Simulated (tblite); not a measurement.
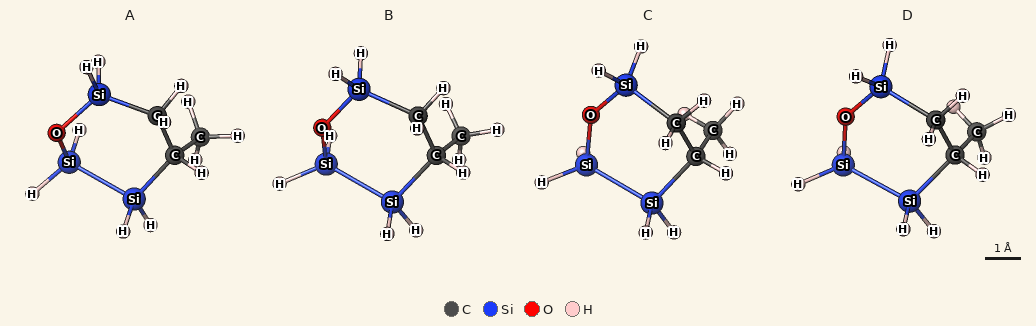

4 geometries from one relaxation of C$_{3}$H$_{12}$OSi$_{3}$, in shuffled order. A ball-and-stick model, seen from a free direction.

These are results of GFN2-xTB geometry optimisation, gas phase in tblite 0.8.0, not measurements. 

> Order the frames from highest to lowest energy.

A, B, D, C. They are steps 0, 18, 31, 98, at +1.494 eV, +0.301 eV, +0.091 eV relative to the last. The energy falls by 1.494 eV in 98 geometry steps. The largest moves after the best rigid fit, 1.07 Å, are those of O and H atoms. By element the largest moves are H 1.07 Å, O 1.06 Å, Si 0.39 Å, C 0.31 Å. Some distances before and after: Si–Si 2.736 → 3.080 Å, Si–Si 3.388 → 3.640 Å, C–Si 1.806 → 1.908 Å, C–Si 1.825 → 1.926 Å. Bond angles that change, for instance: Si–O–Si 107.1° → 141.4°, O–Si–H 112.7° → 103.9°, C–Si–O 118.6° → 109.8°. Among other motions, torsion angles change about O–Si by about 60°, O–Si by about 50°, C–C by about 45°.

Cost: the GFN2-xTB geometry optimisation behind this (19 atoms in its input) took 1.6 s (wall time) on one thread of Arm Neoverse N1, with a peak memory of 0.18 GiB. The host was shared with other jobs, which can slow a run.
